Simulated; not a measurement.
C5H7F: several calculations on one system

## 1. Relaxation

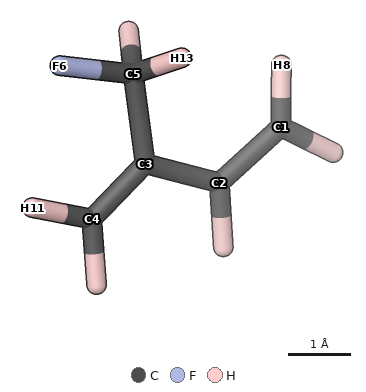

C5H7F, before the relaxation. Style: stick. Shown at a tilt.

The run was meant to prepare an end point of a later path (torsion) calculation, from a guessed geometry; whether the relaxed structure still is that end point isn't judged here.

Computed with an electronic-structure code, RKS B3LYP-D4/6-31G.

The input:
```yaml
crystal:
  periodic: [false, false, false]
  atoms:
    - { symbol: C, position_ang: [1.5098, 0.3104, -1.3481] }
    - { symbol: C, position_ang: [0.2927, 0.758, -0.8393] }
    - { symbol: C, position_ang: [-0.4825, 0.1078, 0.2138] }
    - { symbol: C, position_ang: [-1.5375, 0.6513, 0.6402] }
    - { symbol: C, position_ang: [0.0987, -1.167, 0.8268] }
    - { symbol: F, position_ang: [-0.72, -1.6281, 1.8239] }
    - { symbol: H, position_ang: [1.9545, 0.9301, -2.1532] }
    - { symbol: H, position_ang: [2.0257, -0.5164, -1.0369] }
    - { symbol: H, position_ang: [-0.1397, 1.6879, -1.2053] }
    - { symbol: H, position_ang: [-2.0211, 1.5502, 0.2392] }
    - { symbol: H, position_ang: [-2.199, 0.1736, 1.4585] }
    - { symbol: H, position_ang: [1.0933, -0.9708, 1.3193] }
    - { symbol: H, position_ang: [0.1455, -1.9217, 0.0759] }
basis:
  gaussian: { orbitals: "6-31G" }
hamiltonian:
  xc: b3lyp
  dispersion: d4
relax:
  f_tol: 0.015
  max_steps: 40
```

Launched with:
```bash
dft run input.yaml --threads 1 --pin off --max-ram 2048MiB --backend cpu --events-out ev --progress --plain --runs-dir out
```

Question: What does the optimiser find from here?

Answer: The atom that moves furthest after the best rigid fit is C4 (0.086 Å). Largest moves by element: C 0.086 Å, H 0.068 Å, F 0.044 Å. Among the contacts that change: C3–C4 1.261 → 1.345 Å, C4–H11 1.156 → 1.082 Å, C5–F6 1.370 → 1.437 Å, C1–H8 1.023 → 1.086 Å. Bond angles that change, for instance: H10–C4–H11 110.2° → 117.6°, C3–C4–H10 126.8° → 121.1°, C2–C1–H7 115.8° → 121.2°. The energy falls by 65.6 kJ/mol in 7 geometry steps. The largest force component goes from 7.2 to 0.0041 eV/Å. The run took 48 s on 1 thread of Intel(R) Xeon(R) Platinum 8259CL CPU @ 2.50GHz (Skylake/Cascade Lake), with other jobs on the host, peak memory 0.17 GiB.

Step by step:

| step | E − E(0), kJ/mol | largest force component, eV/Å |
| --- | --- | --- |
| 0 | 0.00 | 7.2272 |
| 1 | -57.14 | 1.5159 |
| 2 | -60.61 | 0.6696 |
| 3 | -62.25 | 0.8650 |
| 4 | -65.27 | 0.1977 |
| 5 | -65.54 | 0.0966 |
| 6 | -65.59 | 0.0154 |
| 7 | -65.59 | 0.0041 |

Final geometry:

```xyz
13

C     1.4816    0.3442   -1.3495
C     0.3142    0.7769   -0.8412
C    -0.4554    0.1319    0.2279
C    -1.6171    0.6440    0.6716
C     0.1102   -1.1366    0.8146
F    -0.7485   -1.6540    1.8444
H     1.9843    0.8860   -2.1431
H     1.9814   -0.5557   -1.0029
H    -0.1284    1.6885   -1.2386
H    -2.0252    1.5571    0.2499
H    -2.1781    0.1610    1.4610
H     1.0921   -0.9608    1.2687
H     0.2093   -1.9173    0.0519
```

After the run, drawn alike:

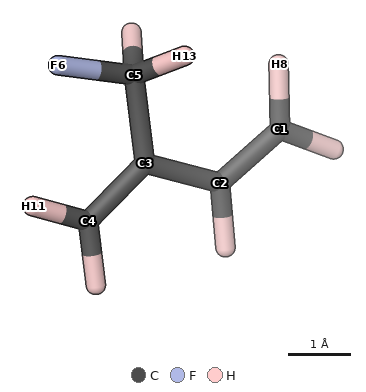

## 2. Relaxation

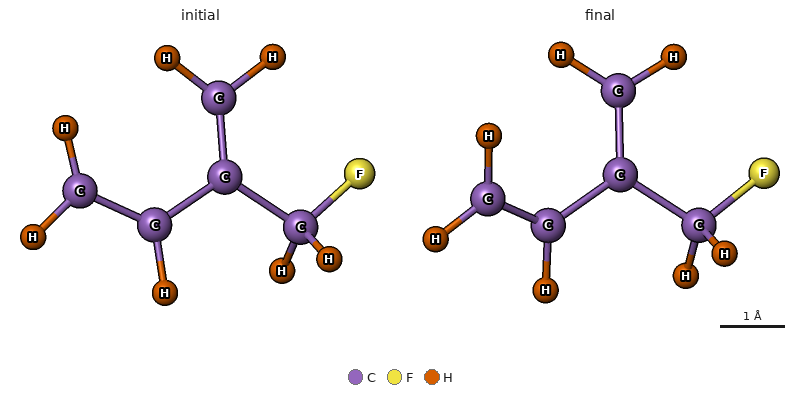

The structure of C5H7F before (left) and after (right) a relaxation, at one scale.

The picture is a ball-and-stick view, seen at a tilt.

The run was meant to prepare an end point of a later path (torsion) calculation, from a guessed geometry; whether the relaxed structure still is that end point isn't judged here.

The calculation used RKS B3LYP-D4/6-31G.

Input file:
```yaml
crystal:
  periodic: [false, false, false]
  atoms:
    - { symbol: C, position_ang: [1.5098, 0.3104, -1.3481] }
    - { symbol: C, position_ang: [0.2927, 0.758, -0.8393] }
    - { symbol: C, position_ang: [-0.4825, 0.1078, 0.2138] }
    - { symbol: C, position_ang: [-0.09157, -0.99269, 0.68954] }
    - { symbol: C, position_ang: [-1.80802, 0.7583, 0.61195] }
    - { symbol: F, position_ang: [-2.43198, 0.00937, 1.57469] }
    - { symbol: H, position_ang: [1.9545, 0.9301, -2.1532] }
    - { symbol: H, position_ang: [2.0257, -0.5164, -1.0369] }
    - { symbol: H, position_ang: [-0.1397, 1.6879, -1.2053] }
    - { symbol: H, position_ang: [0.85137, -1.50632, 0.46652] }
    - { symbol: H, position_ang: [-0.65511, -1.54249, 1.53543] }
    - { symbol: H, position_ang: [-2.52642, 0.79376, -0.25576] }
    - { symbol: H, position_ang: [-1.61031, 1.71808, 1.03069] }
basis:
  gaussian: { orbitals: "6-31G" }
hamiltonian:
  xc: b3lyp
  dispersion: d4
relax:
  f_tol: 0.015
  max_steps: 40
output:
  orbitals: {}
```

Launched with:
```bash
dft run input.yaml --threads 1 --pin off --max-ram 2048MiB --backend cpu --events-out ev --progress --plain --runs-dir out
```

Q: Describe what moved and what it gained.

A: After 18 accepted moves (20 points after the start) the energy has fallen by 72.6 kJ/mol. The largest force component goes from 6.6 to 0.014 eV/Å. The line search rejected the trial steps at points 10, 13 of the run, counted from 0. The forces were under the threshold at step 6 (counted from 0), but the run went on from there. The largest move after the best rigid fit is that of H9, 0.67 Å. Largest moves by element: H 0.67 Å, C 0.23 Å, F 0.12 Å. Among the contacts that change: C3–C4 1.261 → 1.342 Å, C4–H11 1.156 → 1.083 Å, C5–F6 1.370 → 1.436 Å, C1–H8 1.023 → 1.087 Å. Among the angles between lasting bonds that change: H10–C4–H11 110.2° → 117.7°, C2–C1–H7 115.8° → 121.6°, C3–C4–H10 126.8° → 121.4°. Among other motions, groups turn about C2–C3 by about 30°.

## 3. Path

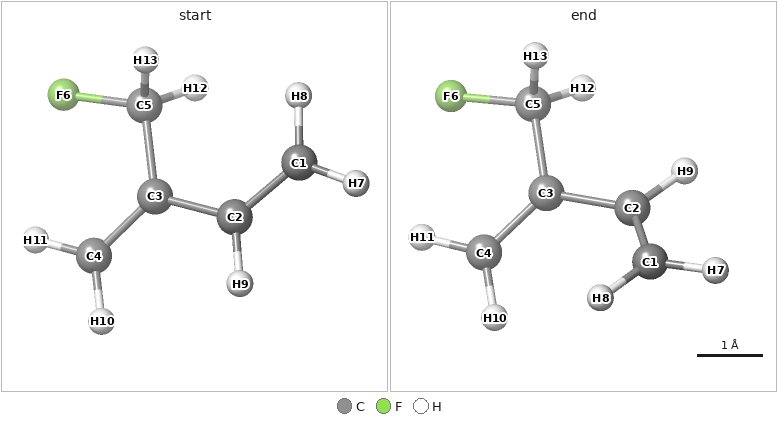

The two relaxed end points of a path for C5H7F. The picture is a ball-and-stick view, seen at a tilt.

Computed with RKS B3LYP-D4/6-31G.

Input file:
```yaml
crystal:
  periodic: [false, false, false]
  atoms:
    - { symbol: C, position_ang: [1.48168, 0.344421, -1.349393] }
    - { symbol: C, position_ang: [0.314237, 0.77693, -0.841142] }
    - { symbol: C, position_ang: [-0.45545, 0.131867, 0.22788] }
    - { symbol: C, position_ang: [-1.617212, 0.643849, 0.671552] }
    - { symbol: C, position_ang: [0.110181, -1.1366, 0.814585] }
    - { symbol: F, position_ang: [-0.748492, -1.654127, 1.844235] }
    - { symbol: H, position_ang: [1.984412, 0.886285, -2.142927] }
    - { symbol: H, position_ang: [1.981467, -0.55549, -1.002794] }
    - { symbol: H, position_ang: [-0.128427, 1.688554, -1.2385] }
    - { symbol: H, position_ang: [-2.025279, 1.556961, 0.249871] }
    - { symbol: H, position_ang: [-2.178192, 0.160809, 1.460874] }
    - { symbol: H, position_ang: [1.09204, -0.960854, 1.268735] }
    - { symbol: H, position_ang: [0.209435, -1.917304, 0.051822] }
basis:
  gaussian: { orbitals: "6-31G" }
hamiltonian:
  xc: b3lyp
  dispersion: d4
neb:
  order_check: false
  images: 7
  f_tol: 0.05
  max_iterations: 29
  initial_path: idpp
  final_atoms:
    - { symbol: C, position_ang: [0.81299558, 0.93087141, -1.75645262] }
    - { symbol: C, position_ang: [0.91281057, 0.39553242, -0.53002745] }
    - { symbol: C, position_ang: [-0.21902841, -0.05696323, 0.30275134] }
    - { symbol: C, position_ang: [-1.443608, 0.49267016, 0.28109666] }
    - { symbol: C, position_ang: [0.10727351, -1.21013181, 1.21944045] }
    - { symbol: F, position_ang: [-1.00020798, -1.52426965, 2.07833629] }
    - { symbol: H, position_ang: [1.68855827, 1.26362371, -2.30413681] }
    - { symbol: H, position_ang: [-0.14572711, 1.04595663, -2.25456405] }
    - { symbol: H, position_ang: [1.90535791, 0.26033271, -0.09681384] }
    - { symbol: H, position_ang: [-1.66644027, 1.35098917, -0.34311681] }
    - { symbol: H, position_ang: [-2.23798736, 0.10434709, 0.90595569] }
    - { symbol: H, position_ang: [0.96382504, -0.96993619, 1.86214922] }
    - { symbol: H, position_ang: [0.34257825, -2.11772142, 0.65017994] }
```

Launched with:
```bash
dft run input.yaml --threads 1 --pin off --max-ram 2048MiB --backend cpu --events-out ev --progress --plain --runs-dir out
```

Q: Predict the minimum-energy path and its barrier.

A: The energy climbs by 5.96 kcal/mol to image 4 and then falls by 3.17 kcal/mol, so the end point sits at +2.78 kcal/mol. The motion is a rotation about the C2–C3 bond by about 150°. No bond forms or breaks between the ends. Among the angles between lasting bonds that change up to the highest image: C2–C3–C5 117.2° → 113.9°, C2–C3–C4 121.8° → 123.9°. The band converged in 7 iterations, with a climbing image at the top.

Energies of the converged images:

```tsv
image	path (Å)	E (kcal/mol)
0	0.00	0.00
1	0.74	0.98
2	1.47	3.14
3	2.21	5.13
4	2.94	5.96
5	3.56	5.49
6	4.18	4.33
7	4.80	3.20
8	5.42	2.78
```

The geometry at the top of the path:

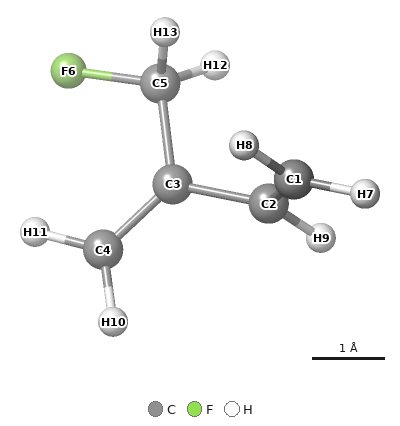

Cost: 4.3 min on 1 thread of Intel(R) Xeon(R) Platinum 8259CL CPU @ 2.50GHz (Skylake/Cascade Lake), with other jobs on the host, peak memory 0.24 GiB.
